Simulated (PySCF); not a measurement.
C₃H₉GaO: NMR shielding calculation

The run: NMR shielding calculation of C₃H₉GaO, SMILES CC(C)[O][GaH2]. Method and program: GIAO PW91/pcSseg-1 NMR shielding, non-relativistic, gas phase (PySCF 2.14.0).

Some settings of this run were made unusual or wrong on purpose. The geometry comes from this level: GFN2-xTB. Figures and captions count atoms from 1; the log counts them from 0 in places.

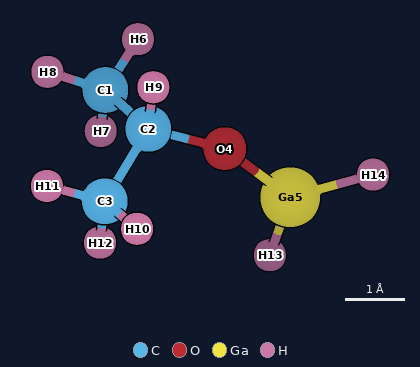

**Figure 1.** The structure as given in the input (ball-and-stick view, seen at an oblique angle; atoms are numbered from 1 in the order of the input). Sticks mark near contacts. Bond lengths as drawn: C–C 1.53 Å, C–H 1.09 to 1.10 Å, C–O 1.41 Å, Ga–H 1.54 to 1.56 Å and Ga–O 1.70 Å.

### Input
```
{"job": {"kind": "nmr", "xc": "PW91", "basis": "pcSseg-1", "pop": true, "scf": {"conv": 1e-15, "max_cycle": 54}}, "charge": 0, "multiplicity": 1}
C     -0.926714     0.085489     1.289969
C     -0.445840    -0.593629     0.010549
C     -1.021953     0.094947    -1.223736
O      0.964789    -0.587532    -0.041180
Ga     2.473803     0.204287    -0.088221
H     -0.488221    -0.408330     2.155276
H     -0.606991     1.127710     1.285712
H     -2.010201     0.039237     1.363703
H     -0.762634    -1.646626     0.018587
H     -0.648779    -0.390549    -2.123428
H     -2.107788     0.044981    -1.216780
H     -0.705897     1.138124    -1.234692
H      2.698440     1.745424    -0.100605
H      3.587309    -0.854007    -0.117320
```

The first line tells a small driver script what to run in PySCF; the rest is the geometry in Å.

Launched with:
```bash
OMP_NUM_THREADS=1 python <driver script> task.json out
```

### Output
```
final grid: 106472 points
cycle   1  E = -2119.3679624545  dE = -1.185e-01  |g| = 1.588e+00  |ddm| = 3.335e+00
cycle   2  E = -2116.7772677626  dE =  2.591e+00  |g| = 3.584e+00  |ddm| = 4.251e+00
cycle   3  E = -2119.4597617220  dE = -2.682e+00  |g| = 1.036e+00  |ddm| = 4.099e+00
cycle   4  E = -2119.6655569841  dE = -2.058e-01  |g| = 1.423e-01  |ddm| = 7.820e-01
cycle   5  E = -2119.6693788142  dE = -3.822e-03  |g| = 7.869e-02  |ddm| = 2.771e-01
cycle   6  E = -2119.6708303069  dE = -1.451e-03  |g| = 3.270e-02  |ddm| = 1.002e-01
cycle   7  E = -2119.6710516956  dE = -2.214e-04  |g| = 6.535e-03  |ddm| = 2.391e-02
cycle   8  E = -2119.6710617811  dE = -1.009e-05  |g| = 1.331e-03  |ddm| = 7.813e-03
cycle   9  E = -2119.6710622230  dE = -4.419e-07  |g| = 3.519e-04  |ddm| = 1.918e-03
cycle  10  E = -2119.6710622521  dE = -2.914e-08  |g| = 8.736e-05  |ddm| = 4.082e-04
cycle  11  E = -2119.6710622540  dE = -1.904e-09  |g| = 2.297e-05  |ddm| = 1.077e-04
cycle  12  E = -2119.6710622542  dE = -1.060e-10  |g| = 6.469e-06  |ddm| = 2.157e-05
cycle  13  E = -2119.6710622542  dE = -5.912e-12  |g| = 1.019e-06  |ddm| = 7.252e-06
cycle  14  E = -2119.6710622542  dE = -4.093e-12  |g| = 1.463e-07  |ddm| = 1.726e-06
cycle  15  E = -2119.6710622542  dE =  9.095e-13  |g| = 1.169e-07  |ddm| = 3.214e-07
cycle  16  E = -2119.6710622542  dE = -3.638e-12  |g| = 3.648e-08  |ddm| = 1.274e-07
cycle  17  E = -2119.6710622542  dE = -4.547e-12  |g| = 1.156e-08  |ddm| = 2.287e-08
cycle  18  E = -2119.6710622542  dE = -9.095e-13  |g| = 6.311e-09  |ddm| = 5.842e-09
cycle  19  E = -2119.6710622542  dE =  1.364e-12  |g| = 1.706e-08  |ddm| = 1.570e-08
cycle  20  E = -2119.6710622542  dE =  9.095e-12  |g| = 1.194e-08  |ddm| = 8.662e-09
cycle  21  E = -2119.6710622542  dE =  9.095e-13  |g| = 7.909e-09  |ddm| = 5.875e-09
cycle  22  E = -2119.6710622542  dE = -4.547e-13  |g| = 1.237e-08  |ddm| = 1.367e-08
cycle  23  E = -2119.6710622542  dE = -4.547e-13  |g| = 1.087e-08  |ddm| = 1.041e-08
cycle  24  E = -2119.6710622542  dE =  9.095e-13  |g| = 1.022e-08  |ddm| = 7.371e-09
cycle  25  E = -2119.6710622542  dE = -6.366e-12  |g| = 6.239e-09  |ddm| = 7.854e-09
cycle  26  E = -2119.6710622542  dE = -4.547e-13  |g| = 6.162e-09  |ddm| = 1.753e-09
cycle  27  E = -2119.6710622542  dE =  5.912e-12  |g| = 5.518e-09  |ddm| = 7.823e-10
cycle  28  E = -2119.6710622542  dE =  9.095e-13  |g| = 4.268e-09  |ddm| = 5.226e-09
cycle  29  E = -2119.6710622542  dE = -2.728e-12  |g| = 5.873e-09  |ddm| = 1.787e-09
cycle  30  E = -2119.6710622542  dE = -2.274e-12  |g| = 5.494e-09  |ddm| = 9.972e-10
cycle  31  E = -2119.6710622542  dE =  3.638e-12  |g| = 4.598e-09  |ddm| = 2.043e-09
cycle  32  E = -2119.6710622542  dE = -9.095e-13  |g| = 2.772e-09  |ddm| = 2.613e-09
cycle  33  E = -2119.6710622542  dE =  0.000e+00  |g| = 3.064e-09  |ddm| = 1.601e-09
converged SCF energy = -2119.6710622542

GIAO shielding tensors (ppm)
atom      isotropic    diamagn.    paramagn.     s11        s22        s33       span
  0 C      149.160     249.030     -99.870    126.253    140.588    180.640     54.387
  1 C      102.276     241.470    -139.195     72.283     87.536    147.008     74.725
  2 C      149.376     248.994     -99.619    126.721    140.737    180.669     53.948
  3 O      118.540     401.217    -282.677    -18.459     60.798    313.281    331.741
  4 Ga    1283.220    2640.835   -1357.615   1146.201   1217.366   1486.092    339.891
  5 H       30.026      30.220      -0.194     26.857     27.924     35.298      8.441
  6 H       30.455      31.532      -1.077     28.468     29.476     33.421      4.953
  7 H       30.361      29.976       0.385     26.384     28.207     36.493     10.109
  8 H       26.583      29.811      -3.227     23.360     25.833     30.556      7.196
  9 H       30.035      30.202      -0.167     26.856     27.927     35.323      8.466
 10 H       30.364      29.962       0.402     26.392     28.212     36.488     10.096
 11 H       30.448      31.512      -1.064     28.447     29.464     33.433      4.985
 12 H       25.277      28.216      -2.939     19.650     19.721     36.459     16.808
 13 H       26.129      28.437      -2.307     20.025     20.417     37.946     17.921
```

### What the run reported

- outcome: converged
- total energy: −2119.671062 hartree
- HOMO: −6.11 eV
- LUMO: −1.78 eV
- dipole moment: 1.22 D
- isotropic shielding, C: 102.3 to 149.4 ppm
- isotropic shielding, O: 118.5 ppm
- isotropic shielding, Ga: 1283.2 ppm
- isotropic shielding, H: 25.3 to 30.5 ppm
- hardware: 1 CPU thread, shared host
- wall time: 41 s
- peak memory: 0.64 GiB

### Diagnosis

Some settings of this run were drawn to be unusual or wrong. It converged; results that depend on the unusual settings are not reference values. Spin–orbit coupling is left out, which matters for the heavy atoms.

Hardware used: one thread of Arm Neoverse V2. The machine was shared with other jobs.
